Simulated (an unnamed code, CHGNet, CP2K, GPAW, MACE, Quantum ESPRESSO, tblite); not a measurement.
# Which run comes nearest? Twisted Janus MoSSe bilayer, 38.21° (42 atoms)

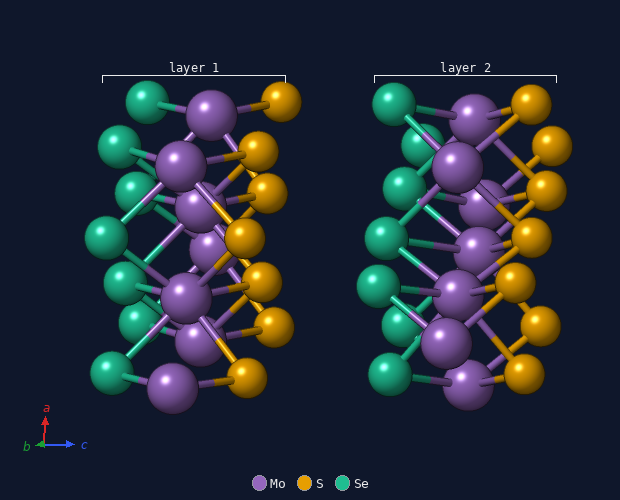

The cell (molybdenum purple, sulfur orange, selenium teal).

The cell holds 42 atoms: 14 Mo, 14 S and 14 Se. Cell: a = 8.519 Å, b = 8.519 Å, c = 23.690 Å, α = 90.0°, β = 90.0°, γ = 120.0°. It derives from MoSeS (Janus MoSSe). Janus MoSSe (a = 3.22 Å) under Janus MoSSe (a = 3.22 Å), bilayer, commensurate cell of 7 unit cells a layer, twist 38.21 deg; facing planes 3.23 Å apart; 14 Å of vacuum; layers as built, displaced by a Gaussian of 0.01 Å. Then every atom was moved at random, 0.05 Å r.m.s. a Cartesian component. Regions: layer 1, 21 atoms (7 Mo, 7 S and 7 Se); layer 2, 21 atoms (7 Mo, 7 S and 7 Se). Vacuum lies along c.

Geometry: as built.

The reference, a calculation:

| Property | Result |
| --- | --- |
| method | Kohn-Sham DFT, PBE, SSSP efficiency 1.3.0 pseudopotentials, plane waves (Quantum ESPRESSO 7.5); sssp-pbe-1.3.0-efficiency, cutoffs 45/360 Ry, Γ point |
| r.m.s. force component | 0.903 eV/Å |
| longest force | 3.363 eV/Å |
| gap (highest filled to lowest empty level) | 0.968 eV |
| time | 2.4 min on 4 MPI ranks of Arm Neoverse V1, shared host |
| CPU time | 9.7 min |

Runs, in no order:
A. MACE MP-0b3 medium potential: machine-learned interatomic potential MACE MP-0b3 medium, trained on PBE(+U) plane-wave data
B. CP2K GFN1-xTB, OT DIIS: GFN1-xTB tight binding (the program's own implementation), orbital transformation
C. GPAW PBE, LCAO dzp, h 0.2 Å: Kohn-Sham DFT, PBE, PAW, atomic orbitals (dzp)
D. GPAW PBE, LCAO sz(dzp), h 0.2 Å: Kohn-Sham DFT, PBE, PAW, atomic orbitals (sz(dzp))
E. CP2K PBE, DZVP-MOLOPT-SR, 600/50 Ry, OT DIIS: Kohn-Sham DFT, PBE, GTH-PBE pseudopotentials, Gaussian and plane waves, DZVP-MOLOPT-SR-GTH, orbital transformation

**Question.** Rank the runs by how far their forces lie from the reference's, least first.

E, C, A, B, D.

| run | Δ force, r.m.s. (meV/Å) | share of r.m.s. force (%) |
| --- | --- | --- |
| E. CP2K PBE, DZVP-MOLOPT-SR, 600/50 Ry, OT DIIS | 64.2 | 7.11 |
| C. GPAW PBE, LCAO dzp, h 0.2 Å | 202 | 22.3 |
| A. MACE MP-0b3 medium potential | 305 | 33.7 |
| B. CP2K GFN1-xTB, OT DIIS | 433 | 48.0 |
| D. GPAW PBE, LCAO sz(dzp), h 0.2 Å | 858 | 95.0 |

Periodic xTB results under one method name differ between programs and library versions. Machine-learned potentials mimic data converged in k, so the reference's own k-point error enters their differences. The electronic-structure runs sample only Γ, in a cell whose shortest periodic width is 7 Å.

[Hosts, paths, dates, database ids (printed as entryN), source tags and the programs' standing remarks are cut or masked in the printed files.]
